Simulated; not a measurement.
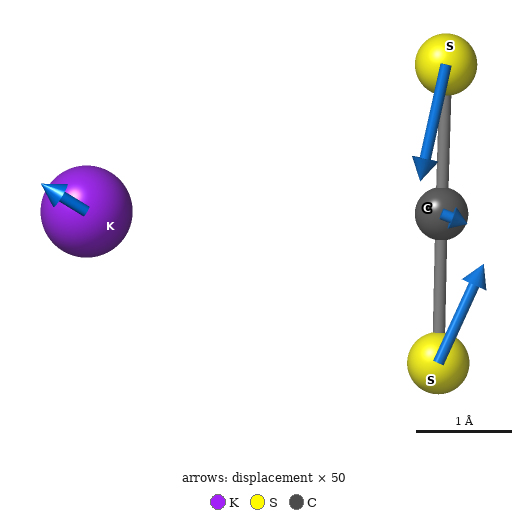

This is a relaxation of KCS2 (charge +1). The starting structure is drawn; blue arrows show the displacements, 50 times their true length. The two geometries are superimposed by the best rigid fit.

The picture is a ball-and-stick view, seen at a tilt.

The calculation used RKS PBE0-D4/def2-TZVP. Settings: force threshold 0.005 eV/Å; at most 200 steps.

**Describe the change and its energy.**

After 4 geometry steps the energy has fallen by 2.73 kJ/mol. The largest force component goes from 0.95 to 0.0005 eV/Å. An S atom moves most after the best rigid fit: 0.025 Å. By element the largest moves are S 0.025 Å, K 0.011 Å, C 0.006 Å. Some distances before and after: C–S 1.573 → 1.551 Å. The run took 18 s on 2 threads of Arm Neoverse V1, on a shared host.

Limits of the set-up: the start holds two separate molecules, 3.8 Å apart at their closest, whose relative position is a soft coordinate.
